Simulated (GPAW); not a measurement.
# Work function of Cr2CCl2 MXene monolayer at several levels

How far do functional and basis move the work function of Cr2CCl2 MXene monolayer?

Calculated with GPAW 26.7.0; GPAW, PAW setups; layer in a repeated cell with vacuum, relaxation of atoms and in-plane cell, in the first sound run; inputs show where later runs differ.

**1. Set-up**

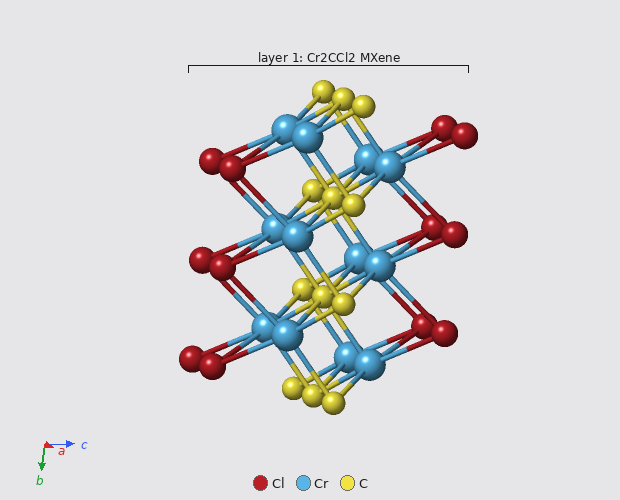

The cell as given, from the side, with the c axis across the page (chlorine red, chromium blue, carbon yellow). 2×3×1 cells are drawn. Some periodic images of atoms are drawn too.

The cell holds 5 atoms: 2 Cl, 2 Cr and 1 C. Its edges and angles: a = 2.836 Å, b = 2.836 Å, c = 21.385 Å, α = 90.0°, β = 90.0°, γ = 120.0°. Vacuum lies along c.

**2. Relaxation**

Forces are removed first; all later runs use this geometry.

File run.py:

```python
import json
import numpy as np
from ase import Atoms
from ase.filters import FrechetCellFilter
from ase.optimize import BFGS
from gpaw import GPAW, PW

slab = Atoms(
    ['Cl', 'Cr', 'C', 'Cr', 'Cl'],
    positions=[
        [-0.00000, 1.63735, 8.00000],
        [1.41799, 0.81868, 9.57370],
        [0.00000, 0.00000, 10.69270],
        [-0.00000, 1.63735, 11.81170],
        [1.41799, 0.81868, 13.38539]],
    cell=[[2.83598, 0.0, 0.0], [-1.41799, 2.45603, 0.0], [0.0, 0.0, 21.3854]],
    pbc=[True, True, True],
    magmoms=[0.0, 2.0, 0.0, 2.0, 0.0])

slab.calc = GPAW(mode=PW(600), xc='PBE', kpts={'size': (12, 12, 1), 'gamma': True},
                 occupations={'name': 'fermi-dirac', 'width': 0.05}, nbands='160%',
                 convergence={'density': 1e-05}, maxiter=200,
                 symmetry={'tolerance': 1e-3}, txt='slab.txt')
result = {}
# The in-plane cell is free; stress needs a cell that repeats along all three vectors
path = []
opt = BFGS(FrechetCellFilter(slab, mask=[1, 1, 0, 0, 0, 1]), maxstep=0.2)
opt.attach(lambda: path.append((slab.get_potential_energy(), slab.positions.tolist(), slab.get_forces().tolist())))
result['relaxed'] = bool(opt.run(fmax=0.02, steps=45))
result['path'] = path
result['cell'] = slab.cell.tolist()
print('in-plane lattice', slab.cell.cellpar().round(4)[[0, 1, 5]])
energy = slab.get_potential_energy()
fermi = slab.calc.get_fermi_level()
v = slab.calc.get_electrostatic_potential().mean((0, 1)) - fermi
n = slab.calc.get_pseudo_density().mean((0, 1))
L = slab.cell[2, 2]
z = np.arange(len(v)) * L / len(v)
low, high = slab.positions[:, 2].min(), slab.positions[:, 2].max()
below, above = np.interp([low - 5.8, high + 5.8], z, v)
slopes = [np.interp(x, z, np.gradient(v, z)) for x in (low - 5.8, high + 5.8)]
eps = np.array([[slab.calc.get_eigenvalues(k, s) for k in range(len(slab.calc.get_ibz_k_points()))]
                for s in range(slab.calc.get_number_of_spins())]) - fermi
top, bottom = eps[eps < 0].max(), eps[eps > 0].min()
dipole = slab.get_dipole_moment()[2]
print(f'energy {energy:.4f} eV, Fermi level {fermi:.4f} eV, dipole {dipole:.5f} e A')
print(f'potential 5.8 A off the faces, from the Fermi level: lower {below:.4f} eV, upper {above:.4f} eV')
print(f'slope of the potential there: lower {slopes[0]:.5f}, upper {slopes[1]:.5f} eV/A')
print(f'nearest levels on the mesh: {top:.4f} and {bottom:.4f} eV')
print('magnetic moment', round(slab.get_magnetic_moment(), 3))
result.update(energy=energy, fermi=fermi, dipole=dipole, below=below, above=above, slopes=slopes, edges=[top, bottom],
              z=z.tolist(), v=v.tolist(), n=n.tolist(), positions=slab.positions.tolist(),
              forces=slab.get_forces(apply_constraint=False).tolist(), moments=slab.get_magnetic_moments().tolist())
json.dump(result, open('result.json', 'w'))
```

The run is started by

```console
$ OMP_NUM_THREADS=1 OPENBLAS_NUM_THREADS=1 python run.py
```

The program printed:

```text
Step          Energy          fmax
BFGS:    0      -31.706008        3.037576
BFGS:    1      -32.156775        2.714488
BFGS:    2      -33.006361        1.733991
BFGS:    3      -33.251653        1.166885
BFGS:    4      -33.357170        1.249640
BFGS:    5      -33.521224        1.102817
BFGS:    6      -33.637256        0.727903
BFGS:    7      -33.680259        0.455278
BFGS:    8      -33.688908        0.471799
BFGS:    9      -33.717796        0.336867
BFGS:   10      -33.735736        0.415834
BFGS:   11      -33.487808        2.325618
BFGS:   12      -33.757713        0.272214
BFGS:   13      -33.761935        0.040465
BFGS:   14      -33.761963        0.035305
BFGS:   15      -33.761957        0.030792
BFGS:   16      -33.761934        0.029960
BFGS:   17      -33.761878        0.026494
BFGS:   18      -33.761883        0.026766
BFGS:   19      -33.761902        0.029435
BFGS:   20      -33.761800        0.020259
BFGS:   21      -33.761805        0.007256
in-plane lattice [  3.178   3.178 120.   ]
energy -33.7467 eV, Fermi level -0.4179 eV, dipole 0.00019 e A
potential 5.8 A off the faces, from the Fermi level: lower 5.2039 eV, upper 5.2042 eV
slope of the potential there: lower -0.00012, upper -0.00003 eV/A
nearest levels on the mesh: -0.0251 and 0.0107 eV
magnetic moment 3.262
```

Run time: 50 min. Hardware: 1 thread of Arm Neoverse V2, shared host; peak memory 0.69 GiB.

Numbers from this step:

```
dipole along the normal                    : 1.93e-4 e·Å
levels nearest the Fermi level on the mesh : -0.02512, 0.01072 eV from the Fermi level
site moments                               : 0.002960, 1.621, -0.09347, 1.621, 0.002960 μB
sum of the site moments                    : 3.154 μB
```

The electrostatic potential energy of an electron (without an applied field's), less the Fermi level, planar mean oscillates, so the rows of the table below give means over windows of 1.37 Å about each position, cut where the curve ends. Its maxima inside the range that stand out by 2 % of the span (Å: eV): 8.9: -2.97, 10.3: -10.3, 11.1: -10.3, 12.5: -2.97. Its minima: 8.1: -18.9, 9.8: -14.7, 10.7: -13.3, 11.6: -14.7, 13.3: -18.9.

Table of electrostatic potential energy of an electron (without an applied field's), less the Fermi level, planar mean by z; means over each step:

```tsv
z (Å)	electrostatic potential energy of an electron (without an applied field's), less the Fermi level, planar mean (eV)
0.69	5.20
2.06	5.20
3.43	5.20
4.79	5.20
6.17	5.05
7.54	-4.89
8.91	-7.68
10.28	-12.4
11.65	-10.8
13.02	-10.2
14.39	2.67
15.76	5.18
17.12	5.20
18.50	5.20
19.86	5.20
21.23	5.20
```

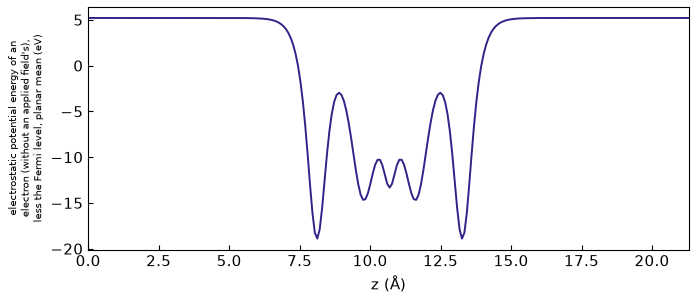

Electrostatic potential energy of an electron (without an applied field's), less the Fermi level, planar mean against z.

The pseudo valence density, planar mean oscillates, so the rows of the table below give means over windows of 2 Å about each position, cut where the curve ends. Its maxima inside the range that stand out by 2 % of the span (Å: e/Å³): 7.9: 0.529, 8.4: 0.570, 9.8: 0.610, 10.8: 0.621, 11.6: 0.610, 13.0: 0.570, 13.5: 0.529. Its minima: 8.0: 0.505, 9.1: 0.313, 10.1: 0.578, 11.3: 0.578, 12.3: 0.313, 13.3: 0.505.

Table of pseudo valence density, planar mean by z; means over each step:

```tsv
z (Å)	pseudo valence density, planar mean (e/Å³)
4	1.5e-5
6	0.0114
8	0.405
10	0.535
12	0.484
14	0.277
16	0.00142
18	2.1e-6
```

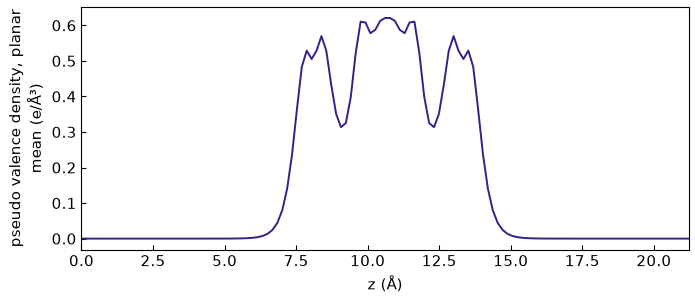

Pseudo valence density, planar mean, plotted against z.

Site moment by atom:

```tsv
atom	site moment (μB)
Cl1	0.00
Cr2	1.62
C3	-0.09
Cr4	1.62
Cl5	0.00
```

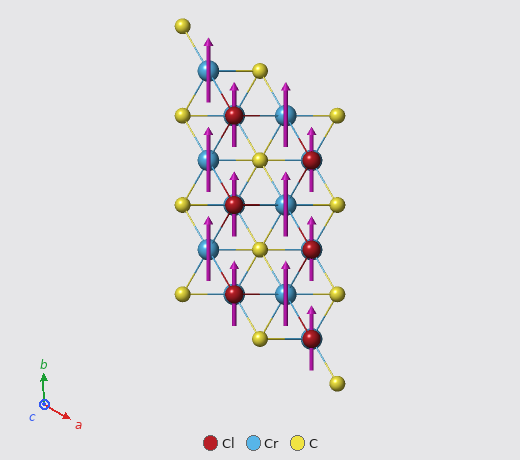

Site moment as arrows, the longest 1.62 μB. Up and down stand for the sign. Arrows give size and sign along the axis of quantisation, drawn up and down the page. 2×3×1 cells are drawn. Some periodic images of atoms are drawn too.

The relaxation lowered the energy of the cell by 2.07 eV (energies extrapolated to zero smearing; the optimiser's log prints free energies). The largest force left on a free atom is 0.0073 eV/Å.

**3. The slab's potential**

With the geometry fixed, the planar mean of the potential gives the vacuum level on each side.

This step: GPAW, PAW setups; slab in vacuum (GPAW 26.7.0).

The cell differs from the one that the last finished run ended in (c 21.385 → 21.166 Å).

Changes to run.py since step 2:

```diff
@@ -3,4 +3,2 @@
 from ase import Atoms
-from ase.filters import FrechetCellFilter
-from ase.optimize import BFGS
 from gpaw import GPAW, PW
@@ -10,24 +8,17 @@
     positions=[
-        [-0.00000, 1.63735, 8.00000],
-        [1.41799, 0.81868, 9.57370],
-        [0.00000, 0.00000, 10.69270],
-        [-0.00000, 1.63735, 11.81170],
-        [1.41799, 0.81868, 13.38539]],
-    cell=[[2.83598, 0.0, 0.0], [-1.41799, 2.45603, 0.0], [0.0, 0.0, 21.3854]],
-    pbc=[True, True, True],
+        [-0.00000, 1.83484, 8.00000],
+        [1.58902, 0.91743, 9.65187],
+        [-0.00000, -0.00000, 10.58319],
+        [-0.00000, 1.83484, 11.51451],
+        [1.58902, 0.91743, 13.16637]],
+    cell=[[3.17805, -0.0, 0.0], [-1.58902, 2.75227, 0.0], [0.0, 0.0, 21.1664]],
+    pbc=[True, True, False],
     magmoms=[0.0, 2.0, 0.0, 2.0, 0.0])
 
-slab.calc = GPAW(mode=PW(600), xc='PBE', kpts={'size': (12, 12, 1), 'gamma': True},
+slab.calc = GPAW(mode=PW(500), xc='PBE', kpts={'size': (12, 12, 1), 'gamma': True},
                  occupations={'name': 'fermi-dirac', 'width': 0.05}, nbands='160%',
                  convergence={'density': 1e-05}, maxiter=200,
+                 poissonsolver={'dipolelayer': 'xy'},
                  symmetry={'tolerance': 1e-3}, txt='slab.txt')
 result = {}
-# The in-plane cell is free; stress needs a cell that repeats along all three vectors
-path = []
-opt = BFGS(FrechetCellFilter(slab, mask=[1, 1, 0, 0, 0, 1]), maxstep=0.2)
-opt.attach(lambda: path.append((slab.get_potential_energy(), slab.positions.tolist(), slab.get_forces().tolist())))
-result['relaxed'] = bool(opt.run(fmax=0.02, steps=45))
-result['path'] = path
-result['cell'] = slab.cell.tolist()
-print('in-plane lattice', slab.cell.cellpar().round(4)[[0, 1, 5]])
 energy = slab.get_potential_energy()
```

The program printed:

```text
energy -33.7125 eV, Fermi level -0.3679 eV, dipole -0.00004 e A
potential 5.8 A off the faces, from the Fermi level: lower 5.2001 eV, upper 5.2076 eV
slope of the potential there: lower -0.00009, upper 0.00009 eV/A
nearest levels on the mesh: -0.0248 and 0.0102 eV
magnetic moment 3.261
```

Elapsed: 2.2 min, on 1 thread; peak memory 0.33 GiB.

Numbers from this step:

* dipole along the normal: -4.40e-5 e·Å
* levels nearest the Fermi level on the mesh: -0.02484, 0.01016 eV from the Fermi level
* upper work function: 5.208 eV
* lower work function: 5.200 eV
* site moments: 0.002908, 1.620, -0.09344, 1.620, 0.002908 μB
* sum of the site moments: 3.153 μB

The electrostatic potential energy of an electron (without an applied field's), less the Fermi level, planar mean oscillates, so the rows of the table below give means over windows of 1.42 Å about each position, cut where the curve ends. Its maxima inside the range that stand out by 2 % of the span (Å: eV): 8.8: -2.97, 10.2: -10.2, 11.0: -10.2, 12.4: -2.97. Its minima: 8.0: -18.8, 9.6: -14.7, 10.6: -13.3, 11.5: -14.7, 13.1: -18.8.

The electrostatic potential energy of an electron (without an applied field's), less the Fermi level, planar mean by z; means over each step:

```tsv
z (Å)	electrostatic potential energy of an electron (without an applied field's), less the Fermi level, planar mean (eV)
0.71	5.20
2.13	5.20
3.55	5.20
4.97	5.20
6.39	4.71
7.81	-8.96
9.23	-8.64
10.65	-11.6
12.07	-8.07
13.49	-7.97
14.91	4.89
16.33	5.20
17.75	5.21
19.17	5.21
20.59	5.21
```

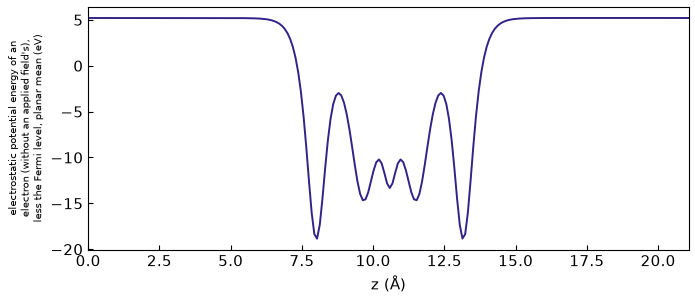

Electrostatic potential energy of an electron (without an applied field's), less the Fermi level, planar mean, plotted against z.

The pseudo valence density, planar mean oscillates, so the rows of the table below give means over windows of 2 Å about each position, cut where the curve ends. Its maxima inside the range that stand out by 2 % of the span (Å: e/Å³): 7.7: 0.529, 8.3: 0.568, 9.6: 0.609, 10.6: 0.621, 11.5: 0.609, 12.9: 0.568, 13.4: 0.529. Its minima: 7.9: 0.505, 9.1: 0.315, 10.0: 0.576, 11.2: 0.576, 12.1: 0.315, 13.2: 0.505.

The pseudo valence density, planar mean by z; means over each step:

```tsv
z (Å)	pseudo valence density, planar mean (e/Å³)
4	2.1e-5
6	0.0167
8	0.418
10	0.550
12	0.482
14	0.248
16	9.9e-4
18	1.5e-6
```

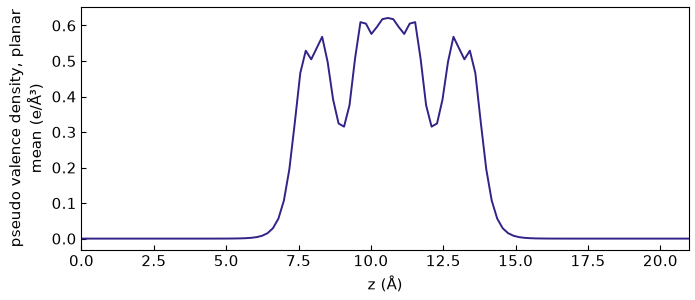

Pseudo valence density, planar mean against z.

The potential is flat to 8.5e-5 eV/Å where it is read, so the vacuum is wide enough.

**4. Self-consistent run: xc = "RPBE"**

The same geometry under RPBE, to see how far the functional moves the levels against the vacuum.

Changes to run.py since step 3:

```diff
@@ -17,3 +17,3 @@
 
-slab.calc = GPAW(mode=PW(500), xc='PBE', kpts={'size': (12, 12, 1), 'gamma': True},
+slab.calc = GPAW(mode=PW(500), xc='RPBE', kpts={'size': (12, 12, 1), 'gamma': True},
                  occupations={'name': 'fermi-dirac', 'width': 0.05}, nbands='160%',
```

The program printed:

```text
energy -31.6359 eV, Fermi level -0.2847 eV, dipole -0.00004 e A
potential 5.8 A off the faces, from the Fermi level: lower 5.1197 eV, upper 5.1272 eV
slope of the potential there: lower -0.00008, upper 0.00008 eV/A
nearest levels on the mesh: -0.0379 and 0.0094 eV
magnetic moment 3.364
```

Elapsed: 2.2 min, on 1 thread; peak memory 0.32 GiB.

Numbers from this step:

```
dipole along the normal                    : -4.46e-5 e·Å
levels nearest the Fermi level on the mesh : -0.03786, 0.009450 eV from the Fermi level
upper work function                        : 5.127 eV
lower work function                        : 5.120 eV
site moments                               : 0.002343, 1.678, -0.1014, 1.678, 0.002343 μB
sum of the site moments                    : 3.258 μB
```

The electrostatic potential energy of an electron (without an applied field's), less the Fermi level, planar mean oscillates, so the rows of the table below give means over windows of 1.42 Å about each position, cut where the curve ends. Its maxima inside the range that stand out by 2 % of the span (Å: eV): 8.8: -3.07, 10.2: -10.3, 11.0: -10.3, 12.4: -3.06. Its minima: 8.0: -18.9, 9.6: -14.7, 10.6: -13.5, 11.5: -14.7, 13.1: -18.9.

The electrostatic potential energy of an electron (without an applied field's), less the Fermi level, planar mean by z; means over each step:

```tsv
z (Å)	electrostatic potential energy of an electron (without an applied field's), less the Fermi level, planar mean (eV)
0.71	5.12
2.13	5.12
3.55	5.12
4.97	5.11
6.39	4.63
7.81	-9.03
9.23	-8.73
10.65	-11.7
12.07	-8.16
13.49	-8.04
14.91	4.81
16.33	5.12
17.75	5.13
19.17	5.13
20.59	5.13
```

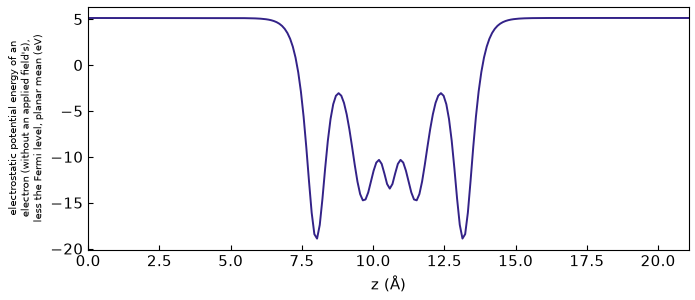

Electrostatic potential energy of an electron (without an applied field's), less the Fermi level, planar mean, plotted against z.

The pseudo valence density, planar mean oscillates, so the rows of the table below give means over windows of 2 Å about each position, cut where the curve ends. Its maxima inside the range that stand out by 2 % of the span (Å: e/Å³): 7.7: 0.529, 8.3: 0.568, 9.6: 0.611, 10.6: 0.619, 11.5: 0.611, 12.9: 0.568, 13.4: 0.529. Its minima: 7.9: 0.505, 9.1: 0.314, 10.0: 0.576, 11.2: 0.576, 12.1: 0.314, 13.2: 0.505.

Pseudo valence density, planar mean against z; means over each step:

```tsv
z (Å)	pseudo valence density, planar mean (e/Å³)
4	2.3e-5
6	0.0166
8	0.418
10	0.550
12	0.482
14	0.248
16	0.00100
18	1.6e-6
```

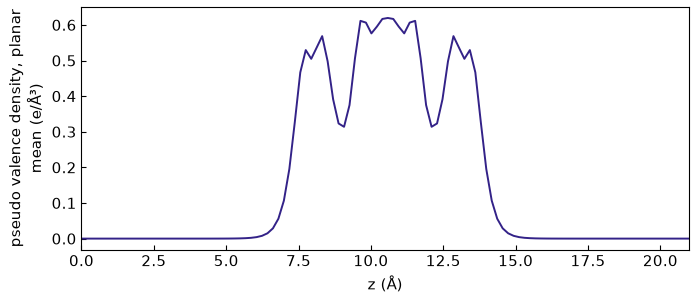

Pseudo valence density, planar mean against z.

Site moment by atom:

```tsv
atom	site moment (μB)
Cl1	0.00
Cr2	1.68
C3	-0.10
Cr4	1.68
Cl5	0.00
```

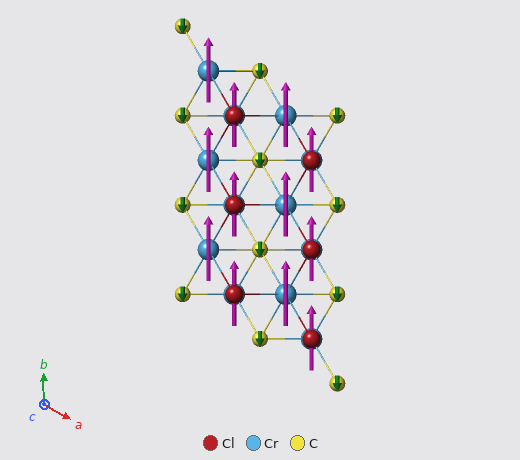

Site moment as arrows, the longest 1.68 μB. Up and down stand for the sign. Arrows give size and sign along the axis of quantisation, drawn up and down the page. Each arrow also spans its atom, so small moments look longer than they are. The two directions have two colours. 2×3×1 cells are drawn. Some periodic images of atoms are drawn too.

Force by atom:

```tsv
atom	x (eV/Å)	y (eV/Å)	z (eV/Å)	size
Cl1	0.000	0.000	-0.238	0.238
Cr2	0.000	0.000	-0.201	0.201
C3	0.000	0.000	0.000	0.000
Cr4	0.000	0.000	0.201	0.201
Cl5	0.000	0.000	0.238	0.238
```

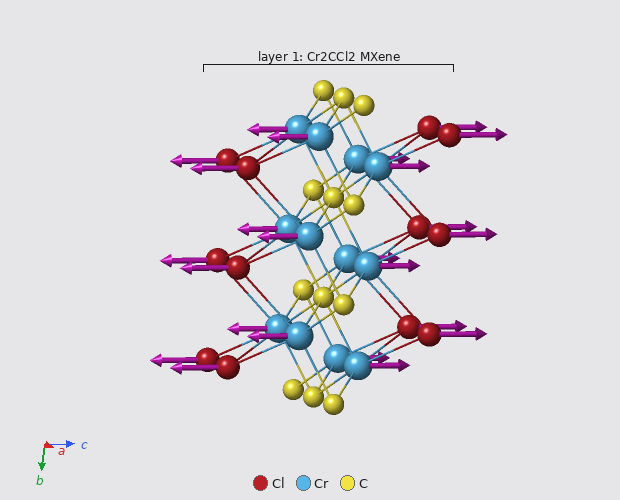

Force as arrows, the longest 0.238 eV/Å. 2×3×1 cells are drawn. Some periodic images of atoms are drawn too.

The upper face's work function is 5.127 eV, against 5.208 eV in the first plane-wave PBE run at this geometry.

**5. Self-consistent run: xc = "LDA"**

The same geometry under LDA, to see how far the functional moves the levels against the vacuum.

Changes to run.py since step 4:

```diff
@@ -17,3 +17,3 @@
 
-slab.calc = GPAW(mode=PW(500), xc='RPBE', kpts={'size': (12, 12, 1), 'gamma': True},
+slab.calc = GPAW(mode=PW(500), xc='LDA', kpts={'size': (12, 12, 1), 'gamma': True},
                  occupations={'name': 'fermi-dirac', 'width': 0.05}, nbands='160%',
```

The program printed:

```text
energy -37.7991 eV, Fermi level -0.5852 eV, dipole -0.00004 e A
potential 5.8 A off the faces, from the Fermi level: lower 5.4091 eV, upper 5.4166 eV
slope of the potential there: lower -0.00009, upper 0.00009 eV/A
nearest levels on the mesh: -0.0073 and 0.0088 eV
magnetic moment 2.806
```

The job ended after 2.4 min (1 thread; peak memory 0.31 GiB).

This step gave:

| Quantity | Value |
| --- | --- |
| dipole along the normal | -4.07e-5 e·Å |
| levels nearest the Fermi level on the mesh | -0.007280, 0.008754 eV from the Fermi level |
| upper work function | 5.417 eV |
| lower work function | 5.409 eV |
| site moments | 0.004290, 1.370, -0.06828, 1.370, 0.004290 μB |
| sum of the site moments | 2.681 μB |

The electrostatic potential energy of an electron (without an applied field's), less the Fermi level, planar mean oscillates, so the rows of the table below give means over windows of 1.42 Å about each position, cut where the curve ends. Its maxima inside the range that stand out by 2 % of the span (Å: eV): 8.8: -2.69, 10.2: -9.91, 11.0: -9.91, 12.4: -2.69. Its minima: 8.0: -18.7, 9.6: -14.4, 10.6: -13.0, 11.5: -14.4, 13.1: -18.7.

The electrostatic potential energy of an electron (without an applied field's), less the Fermi level, planar mean by z; means over each step:

```tsv
z (Å)	electrostatic potential energy of an electron (without an applied field's), less the Fermi level, planar mean (eV)
0.71	5.41
2.13	5.41
3.55	5.41
4.97	5.40
6.39	4.91
7.81	-8.79
9.23	-8.36
10.65	-11.3
12.07	-7.80
13.49	-7.80
14.91	5.10
16.33	5.41
17.75	5.42
19.17	5.42
20.59	5.42
```

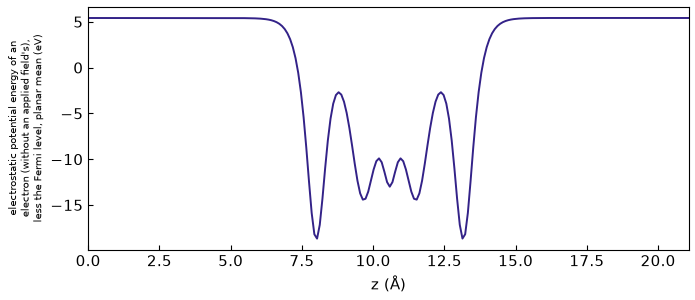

Electrostatic potential energy of an electron (without an applied field's), less the Fermi level, planar mean, plotted against z.

The upper face's work function is 5.417 eV, against 5.208 eV in the first plane-wave PBE run at this geometry.

[end of part 1 of 2]

[Logs are printed without paths, hosts, clocks, repeated set-up lines and the standing remarks that a program may print on its own settings, such as how far it seeks lower states.]

[Hosts, paths, dates, database ids (printed as entryN), source tags and the programs' standing remarks are cut or masked in the printed files.]
